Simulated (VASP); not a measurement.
# Ca2C: band edges, masses and strain, part 3 of 3

Aim: the gap of Ca2C, the masses at its band edges and their response to strain. The cell is generated by rule, not measured, and may not be a known phase.

VASP 6.6.1, plane waves and PAW; the level of theory is named at each step.

So far. Step 3 (Bands on a dense mesh): Of the bands kept, 2 cross the Fermi level on this path.

The structure was built from a prototype and need not be the compound's stable phase.

## Step 6: Bands with HSE06

This step: HSE06; plane waves and PAW (C, Ca_sv); invented cell (VASP 6.6.1).

A quarter of screened exact exchange corrects much of the semilocal gap error; its cost forces a coarser mesh.

Input file INCAR:

```
SYSTEM = Ca2C
PREC = Accurate
ENCUT = 520
EDIFF = 1E-06
NELM = 100
ISMEAR = 0
SIGMA = 0.02
LREAL = .FALSE.
ALGO = Normal
LHFCALC = .TRUE.
AEXX = 0.25
GGA = PE
HFSCREEN = 0.2
LASPH = .TRUE.
NBANDS = 18
PRECFOCK = Fast
LORBIT = 11
LWAVE = .FALSE.
LCHARG = .FALSE.
KPAR = 4
ISIF = 2
```

Input file POSCAR:

```
Ca2C
1.0
    0.0000000000      2.9376700000      2.9376700000
    2.9376700000      0.0000000000      2.9376700000
    2.9376700000      2.9376700000      0.0000000000
C Ca
1 2
Direct
    0.0000000000      0.0000000000      0.0000000000
    0.2500000000      0.2500000000      0.2500000000
    0.7500000000      0.7500000000      0.7500000000
```

Input file KPOINTS:

```
Automatic mesh
0
Gamma
4 4 4
0 0 0
```

Input file KPOINTS_OPT:

```
Line mode
8
Line-mode
Reciprocal
  0.00000000   0.00000000   0.00000000 GAMMA
  0.50000000   0.00000000   0.50000000 X

  0.50000000   0.00000000   0.50000000 X
  0.50000000   0.25000000   0.75000000 W

  0.50000000   0.25000000   0.75000000 W
  0.37500000   0.37500000   0.75000000 K

  0.37500000   0.37500000   0.75000000 K
  0.00000000   0.00000000   0.00000000 GAMMA

  0.00000000   0.00000000   0.00000000 GAMMA
  0.50000000   0.50000000   0.50000000 L

  0.50000000   0.50000000   0.50000000 L
  0.62500000   0.25000000   0.62500000 U

  0.62500000   0.25000000   0.62500000 U
  0.50000000   0.25000000   0.75000000 W

  0.50000000   0.25000000   0.75000000 W
  0.50000000   0.50000000   0.50000000 L

  0.50000000   0.50000000   0.50000000 L
  0.37500000   0.37500000   0.75000000 K

  0.62500000   0.25000000   0.62500000 U
  0.50000000   0.00000000   0.50000000 X
```

The projector-augmented-wave data sets are C and Ca_sv (LDA family, release 64).

The WAVECAR or CHGCAR of an earlier step is read.

Command:

```
mpirun -np 4 vasp_std
```

The log of the run:

```text
[banner, memory and clock lines left out]
running    4 mpi-ranks, on    1 nodes
 distrk:  each k-point on    1 cores,    4 groups
 distr:  one band on    1 cores,    1 groups

 POSCAR found type information on POSCAR C Ca
 POSCAR found :  2 types and       3 ions
 [... a notice as in an earlier step ...]

 LDA part: xc-table for (Slater+PW92), standard interpolation
 found WAVECAR, reading the header
 POSCAR, INCAR and KPOINTS ok, starting setup
 FFT: planning ... GRIDC
 FFT: planning ... GRID_SOFT
 FFT: planning ... GRID
 reading WAVECAR
 the WAVECAR file was read successfully
 initial charge from wavefunction
 entering main loop
       N       E                     dE             d eps       ncg     rms          rms(c)
DAV:   1    -0.125744795263E+02   -0.12574E+02   -0.94991E-01   298   0.521E+00    0.715E-01
DAV:   2    -0.125734334812E+02    0.10460E-02   -0.41107E-02   344   0.148E+00    0.467E-01
DAV:   3    -0.125698136725E+02    0.36198E-02   -0.25992E-02   440   0.743E-01    0.304E-01
DAV:   4    -0.125697631922E+02    0.50480E-04   -0.23445E-03   468   0.217E-01    0.187E-01
DAV:   5    -0.125692911752E+02    0.47202E-03   -0.11511E-03   326   0.133E-01    0.824E-02
DAV:   6    -0.125692679503E+02    0.23225E-04   -0.23360E-04   336   0.645E-02    0.406E-02
DAV:   7    -0.125692374387E+02    0.30512E-04   -0.28665E-05   364   0.297E-02    0.243E-02
DAV:   8    -0.125692326046E+02    0.48341E-05   -0.25720E-05   276   0.199E-02    0.161E-02
DAV:   9    -0.125692323642E+02    0.24035E-06   -0.33244E-06   274   0.122E-02
   1 F= -.12569232E+02 E0= -.12569232E+02  d E =-.107210E-33
 Start KPOINTS_OPT (optional k-point list driver)
k-point batch [1-8\80]
       N       E                     dE             ncg
DAV:   1    -0.925496010444E+03   -0.41907E+04      288
DAV:   2    -0.281784575213E+04   -0.18923E+04      292
DAV:   3    -0.296067735995E+04   -0.14283E+03      526
DAV:   4    -0.296931144917E+04   -0.86341E+01      388
DAV:   5    -0.296965598126E+04   -0.34453E+00      438
DAV:   6    -0.296966539883E+04   -0.94176E-02      392
DAV:   7    -0.296966555855E+04   -0.15972E-03      438
DAV:   8    -0.296966556304E+04   -0.44837E-05      350
DAV:   9    -0.296966556313E+04   -0.95652E-07      306
[...]
k-point batch [73-80\80]
       N       E                     dE             ncg
DAV:   1    -0.975044709894E+03   -0.81101E+04      288
DAV:   2    -0.277771793058E+04   -0.18027E+04      296
DAV:   3    -0.292491799573E+04   -0.14720E+03      514
DAV:   4    -0.293955909554E+04   -0.14641E+02      394
DAV:   5    -0.294017448292E+04   -0.61539E+00      440
DAV:   6    -0.294018832062E+04   -0.13838E-01      410
DAV:   7    -0.294018862877E+04   -0.30815E-03      434
DAV:   8    -0.294018863736E+04   -0.85826E-05      304
DAV:   9    -0.294018863763E+04   -0.27407E-06      280
```

Elapsed: 16 min, on 4 MPI ranks of AMD EPYC 7R43, shared host; peak memory 1.1 GiB.

OUTCAR, selected parts (step 6):

```text
   k-points           NKPTS =      8   k-points in BZ     NKDIM =     64   number of bands    NBANDS=     18

   NELECT =      24.0000    total number of electrons

  exchange ACFDT corr.  =         0.00000000  see jH, gK, PRB 81, 115126

 E-fermi :   4.3285

 k-point     1 :       0.0000    0.0000    0.0000
  band No.  band energies     occupation
    ...
      8     -18.0912      2.00000
      9      -5.8271      2.00000
     10       2.4249      2.00000
     11       2.4249      2.00000
     12       2.4249      2.00000
     13       6.2178      0.00000
     14       7.0045      0.00000
     15       7.0045      0.00000
     16      12.2527      0.00000
     17      12.2527      0.00000
    ...

  Total        5.2489185      5.2489185      5.2489185     -0.0000000      0.0000000      0.0000000
  in kB      165.8598977    165.8598977    165.8598977     -0.0000000      0.0000000      0.0000000
  external PRESSURE =     165.8598977 kB  Pullay stress =       0.0000000 kB

 POSITION                                       TOTAL-FORCE (eV/Angst)
 -----------------------------------------------------------------------------------
      0.00000      0.00000      0.00000         0.000000      0.000000     -0.000000
      1.46883      1.46883      1.46883         0.000000      0.000000      0.000000
      4.40650      4.40650      4.40650        -0.000000     -0.000000     -0.000000
 -----------------------------------------------------------------------------------
    total drift:                               -0.000000      0.000000     -0.000000

  FREE ENERGIE OF THE ION-ELECTRON SYSTEM (eV)
  ---------------------------------------------------
  free  energy   TOTEN  =       -12.5692323642 eV

  energy  without entropy=      -12.5692323642  energy(sigma->0) =      -12.56923236

[... 7 parts as in an earlier step ...]

[... 9 further parts left out ...]
```

The k-mesh is coarse for exact exchange; levels may shift by about 0.1 eV on a finer one.

Numbers from this step:

```yaml
scf_cycles: 9
free_energy_toten: -12.57 eV
fermi_energy: 4.329 eV
pressure: 16.59 GPa
metallic: no
least_gap_on_mesh_and_path: 0.6206 eV
least_direct_gap_on_mesh_and_path: 0.6208 eV
valence_top_at_k: 0.5, 0.5, 0
conduction_bottom_at_k: 0.5, 0, 0.5
least_direct_gap_at_k: 0.5, 0.5, 0
```

The electronic bands at the labelled points (eV, zero at the valence-band top; v1 is the highest filled band, c1 the lowest empty one):

```csv
point,v4,v3,v2,v1,c1,c2,c3,c4
Γ,-9.99,-1.73,-1.73,-1.73,2.06,2.85,2.85,8.09
X,-8.87,-2.47,0.00,0.00,0.62,3.88,4.05,6.60
W,-8.85,-1.33,-1.33,-0.13,0.88,4.50,4.50,5.87
K,-8.87,-1.87,-0.82,-0.20,1.02,4.34,4.59,5.64
Γ,-9.99,-1.73,-1.73,-1.73,2.06,2.85,2.85,8.09
L,-9.04,-2.30,-0.71,-0.71,3.82,4.30,4.30,6.23
U,-8.87,-1.87,-0.82,-0.20,1.02,4.34,4.59,5.64
W,-8.85,-1.33,-1.33,-0.13,0.88,4.50,4.50,5.87
L,-9.04,-2.30,-0.71,-0.71,3.82,4.30,4.30,6.26
K,-8.87,-1.87,-0.82,-0.20,1.02,4.34,4.59,5.64
jump to U,-8.87,-1.87,-0.82,-0.20,1.02,4.34,4.59,5.64
X,-8.87,-2.47,0.00,0.00,0.62,3.88,4.05,6.60
```

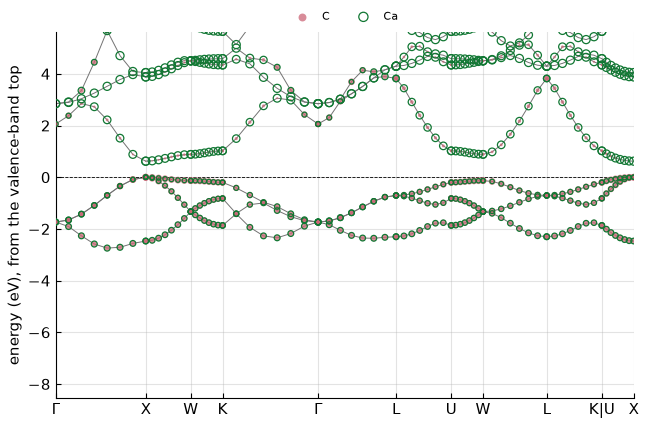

Electronic bands along the path; dots are coloured as in the legend, and their area grows with the weight.

## Step 7: Outcome

```yaml
gap_lda: none
gap_with_spin_orbit_coupling: none
gap_hse06_without_spin_orbit_coupling: 0.621 eV
```

**Reading.** At this level the bands overlap or touch. HSE06, on a coarser mesh, gives 0.62 eV, a gap that the semilocal functional misses. Masses were not obtained, since there is no gap at this level. The strain response was not obtained, since there is no gap at this level.

[Lines on the potential files, build, host, timing and source positions are cut from VASP's logs without a mark.]

[Logs are printed without paths, hosts, clocks, repeated set-up lines and the standing remarks that a program may print on its own settings, such as how far it seeks lower states.]

[Hosts, paths, dates, database ids (printed as entryN), source tags and the programs' standing remarks are cut or masked in the printed files.]

[In band tables of VASP the shares of atoms and orbitals are scaled to a sum of 1 inside the atoms' spheres.]
